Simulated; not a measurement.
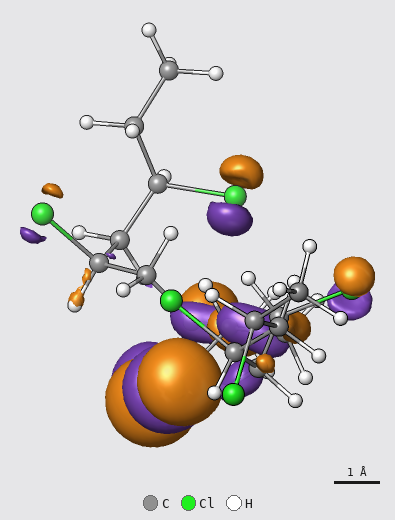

The picture shows: C16H27Cl7. The HOMO at ±0.1 Å⁻³ᐟ² (orange and purple are the two phases), seen at an oblique angle.

Geometry: PBE-D4/def2-SVP; not at a stationary point (largest force 0.6 eV/Å).

All numbers below come from RKS PBE0-D4/def2-TZVP.

C16H27Cl7 (SMILES CCC(Cl)CC(Cl)CC(Cl)CC(Cl)CC(Cl)CC(Cl)CC(C)Cl), 50 atoms.

> Where does this orbital lie, and at what energy?

It lies mainly on Cl10 (about 35 %) and Cl13 (about 30 %). Its energy is −7.94 eV.

Run time: the PBE0-D4/def2-TZVP single point behind this (50 atoms in its input) needed 13 s on one NVIDIA H100 GPU, with 2 threads of AMD EPYC 7R13. The host and GPU were shared with other jobs. The program was a development build.
